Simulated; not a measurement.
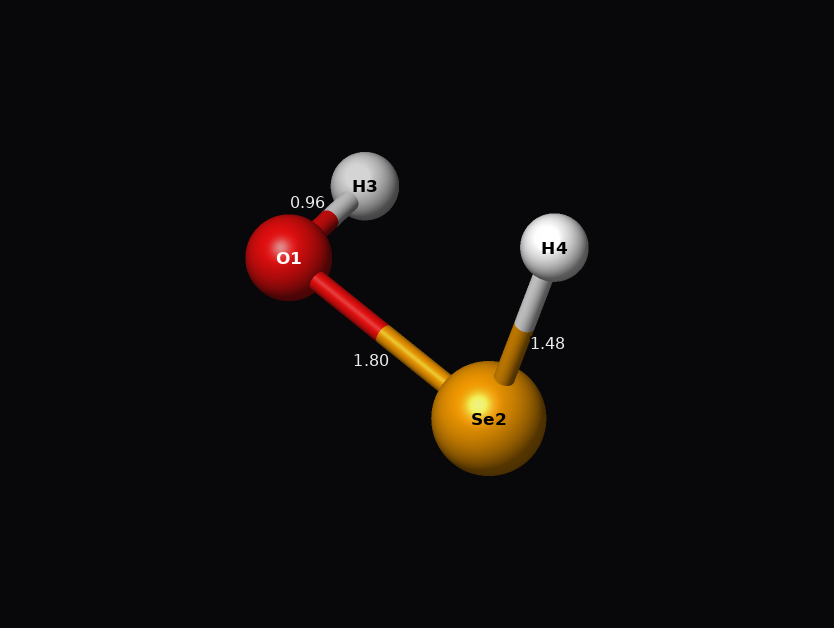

The numbers beside the sticks are distances in Å. Sticks don't show bond order. The geometry was computed by an optimisation with PBE0-D4/def2-TZVP. No frequency run is at hand to confirm it as a minimum.

Question: Assign a bond order to each marked bond.

Answer: O1–Se2 single; O1–H3 single; Se2–H4 single.

Question: Give the structure as SMILES.

Answer: O[SeH]

The PBE0-D4/def2-TZVP relaxation behind this (4 atoms in its input) took 7.5 s (wall time) on 2 threads of Arm Neoverse V1. The host was shared with other jobs. The program was a development build.
